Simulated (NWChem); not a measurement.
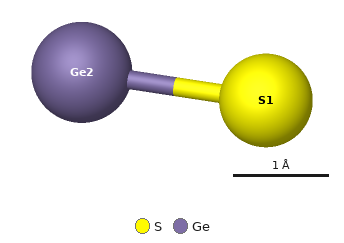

*The input geometry (ball-and-stick view, seen at a tilt; atoms are numbered from 1 in the order of the input). Sticks mark near contacts.*

Bond lengths as drawn: Ge–S 2.01 Å.

Single-point calculation of GeS (charge −1) (part 1 of 2)

- system: GeS (germanium sulfide (GeS)), charge −1, multiplicity 2
- method: B2PLYP/aug-cc-pVTZ, UKS (NWChem 7.3.0)

The run did not end well. The geometry is that of the parent species in another charge or spin state.

Input file
```
echo
start mymol
title "GeS"
memory total 2200 mb
charge -1

geometry units atomic noautosym nocenter noautoz
  S   0.00000000  0.00000000  0.00000000
  Ge  0.00000000  0.00000000  3.80229148
end

basis spherical bse
  * library aug-cc-pVTZ
end

dft
  xc hfexch 0.53 becke88 0.47 lyp 0.73 mp2 0.27
  dftmp2 semidirect
  mult 2
  grid fine
  convergence energy 1e-08
  maxiter 100
  mulliken
  noprint "final vectors analysis"
end

mp2
  freeze core 14
end

task dft energy
```

Run as:
```bash
nwchem mymol.nw > mymol.out
```

Log
```
============================== echo of input deck ==============================
echo
start mymol
title "GeS"
memory total 2200 mb
charge -1

geometry units atomic noautosym nocenter noautoz
  S   0.00000000  0.00000000  0.00000000
  Ge  0.00000000  0.00000000  3.80229148
end

basis spherical bse
  * library aug-cc-pVTZ
end

dft
  xc hfexch 0.53 becke88 0.47 lyp 0.73 mp2 0.27
  dftmp2 semidirect
  mult 2
  grid fine
  convergence energy 1e-08
  maxiter 100
  mulliken
  noprint "final vectors analysis"
end

mp2
  freeze core 14
end

task dft energy
================================================================================

             Northwest Computational Chemistry Package (NWChem) 7.3.0
             --------------------------------------------------------

           Job information
           ---------------

    nwchem branch   = 7.3.0
    use scalapack   = T
    input           = mymol.nw
    prefix          = mymol.
    data base       = ./mymol.db
    status          = startup
    nproc           =        1

           Memory information
           ------------------

    heap     =     72089596 doubles =      550.0 Mbytes
    stack    =     72089601 doubles =      550.0 Mbytes
    global   =    144179200 doubles =     1100.0 Mbytes (distinct from heap & stack)
    total    =    288358397 doubles =     2200.0 Mbytes
    verify   = yes
    hardfail = no

           Directory information
           ---------------------

  0 permanent = .
  0 scratch   = .

                                NWChem Input Module
                                -------------------

                                        GeS
                                        ---

                             Geometry "geometry" -> ""
                             -------------------------

 Output coordinates in a.u. (scale by  1.000000000 to convert to a.u.)

  No.       Tag          Charge          X              Y              Z
 ---- ---------------- ---------- -------------- -------------- --------------
    1 S                   16.0000     0.00000000     0.00000000     0.00000000
    2 Ge                  32.0000     0.00000000     0.00000000     3.80229148

      Atomic Mass
      -----------

      S                 31.972070
      Ge                73.921900

 Effective nuclear repulsion energy (a.u.)     134.6556419183

            Nuclear Dipole moment (a.u.)
            ----------------------------
        X                 Y               Z
 ---------------- ---------------- ----------------
     0.0000000000     0.0000000000   121.6733273600

            XYZ format geometry
            -------------------
     2
 geometry
 S                     0.00000000     0.00000000     0.00000000
 Ge                    0.00000000     0.00000000     2.01208615

 ==============================================================================
                                internuclear distances
 ------------------------------------------------------------------------------
       center one      |      center two      | atomic units |       a.u.
 ------------------------------------------------------------------------------
    2 Ge               |   1 S                |     3.80229  |     3.80229
 ------------------------------------------------------------------------------
                         number of included internuclear distances:          1
 ==============================================================================

 Summary of "ao basis" -> "" (spherical)
 ------------------------------------------------------------------------------
       Tag                 Description            Shells   Functions and Types
 ---------------- ------------------------------  ------  ---------------------
 *                        aug-cc-pVTZ                 on all atoms

                                 NWChem DFT Module
                                 -----------------

                                        GeS

                      Basis "ao basis" -> "ao basis" (spherical)
                      -----
  [basis functions not shown]

 Summary of "ao basis" -> "ao basis" (spherical)
 ------------------------------------------------------------------------------
       Tag                 Description            Shells   Functions and Types
 ---------------- ------------------------------  ------  ---------------------
 S                        aug-cc-pVTZ               16       50   6s5p3d2f
 Ge                       aug-cc-pVTZ               19       59   7s6p4d2f

 Summary of "ao basis" -> "ao basis" (spherical)
 ------------------------------------------------------------------------------
       Tag                 Description            Shells   Functions and Types
 ---------------- ------------------------------  ------  ---------------------
 S                        aug-cc-pVTZ               16       50   6s5p3d2f
 Ge                       aug-cc-pVTZ               19       59   7s6p4d2f

  Caching 1-el integrals
  itol2e modified to match energy
  convergence criterion.
  tol_rho modified to match energy
  convergence criterion.

            General Information
            -------------------
          SCF calculation type: DFT
          Wavefunction type:  spin polarized.
          No. of atoms     :     2
          No. of electrons :    49
           Alpha electrons :    25
            Beta electrons :    24
          Charge           :    -1
          Spin multiplicity:     2
          Use of symmetry is: off; symmetry adaption is: off
          Maximum number of iterations: 100
          AO basis - number of functions:   109
                     number of shells:    35
          Convergence on energy requested:  1.00D-08
          Convergence on density requested:  1.00D-05
          Convergence on gradient requested:  5.00D-04

              XC Information
              --------------
                     Hartree-Fock (Exact) Exchange  0.530
                    Becke 1988 Exchange Functional  0.470
              Lee-Yang-Parr Correlation Functional  0.730

             Grid Information
             ----------------
          Grid used for XC integration:  fine
          Radial quadrature: Mura-Knowles
          Angular quadrature: Lebedev.
          Tag              B.-S. Rad. Rad. Pts. Rad. Cut. Ang. Pts.
          ---              ---------- --------- --------- ---------
          S                   1.00      123          14.0       770
          Ge                  1.25      140          13.0       974
          Grid pruning is: on
          Number of quadrature shells:   263
          Spatial weights used:  Erf1

          Convergence Information
          -----------------------
          Convergence aids based upon iterative change in
          total energy or number of iterations.
          Levelshifting, if invoked, occurs when the
          HOMO/LUMO gap drops below (HL_TOL):  1.00D-02
          DIIS, if invoked, will attempt to extrapolate
          using up to (NFOCK): 10 stored Fock matrices.

                    Damping( 0%)  Levelshifting(0.5)       DIIS
                  --------------- ------------------- ---------------
          dE  on:    start            ASAP                start
          dE off:    2 iters        100 iters           100 iters

      Screening Tolerance Information
      -------------------------------
          Density screening/tol_rho:  1.00D-11
          AO Gaussian exp screening on grid/accAOfunc:  18
          CD Gaussian exp screening on grid/accCDfunc:  20
          XC Gaussian exp screening on grid/accXCfunc:  20
          Schwarz screening/accCoul:  1.00D-09

      Superposition of Atomic Density Guess
      -------------------------------------

 Sum of atomic energies:       -2472.83347862

 Renormalizing density from      48.00 to     49

      Non-variational initial energy
      ------------------------------

 Total energy =   -2503.839501
 1-e energy   =   -3790.437434
 2-e energy   =    1151.942292
 HOMO         =       0.157683
 LUMO         =       0.163703

   Time after variat. SCF:     10.4

     ---------------------------------------------
      Total Density - Mulliken Population Analysis
     ---------------------------------------------

    Atom       Charge   Shell Charges
 -----------   ------   -------------------------------------------------------
    1 S   16    15.64   2.00  1.85  0.17  1.12  0.69 -1.77  5.73  0.75  2.44  1.90  0.71  0.00  0.01  0.03  0.00  0.01
    2 Ge  32    33.36   2.00  2.01  1.72  0.25  1.08  0.79  0.87  6.00  5.53  0.43  0.62  0.74  1.39  9.18  0.87 -0.01 -0.10  0.01 -0.00

     --------------------------------------------
      Spin Density - Mulliken Population Analysis
     --------------------------------------------

    Atom       Charge   Shell Charges
 -----------   ------   -------------------------------------------------------
    1 S   16    -1.10  -0.00  0.00 -0.00  0.00 -0.01 -1.66 -0.00  0.00  0.00  0.06  0.50  0.00 -0.00  0.01  0.00 -0.00
    2 Ge  32     2.10   0.00 -0.00  0.00 -0.00  0.00  0.05  0.39  0.00 -0.00 -0.00  0.02  0.43  1.34  0.00 -0.00 -0.02 -0.11 -0.00 -0.00
   Time prior to 1st pass:     10.4

 Grid_pts file          = ./mymol.gridpts.0
 Record size in doubles =  12289        No. of grid_pts per rec  =   3070
 Max. records in memory =     93        Max. recs in file   = *********

           Memory utilization after 1st SCF pass:
           Heap Space remaining (MW):       37.39            37385508
          Stack Space remaining (MW):       72.09            72088604
```

Cost: the NWChem run behind this (2 atoms in its input) was stopped at its time limit after 9.2 min of wall time on one thread of AMD EPYC 9R14 (Zen 4). The host was shared with other jobs, which can slow a run.
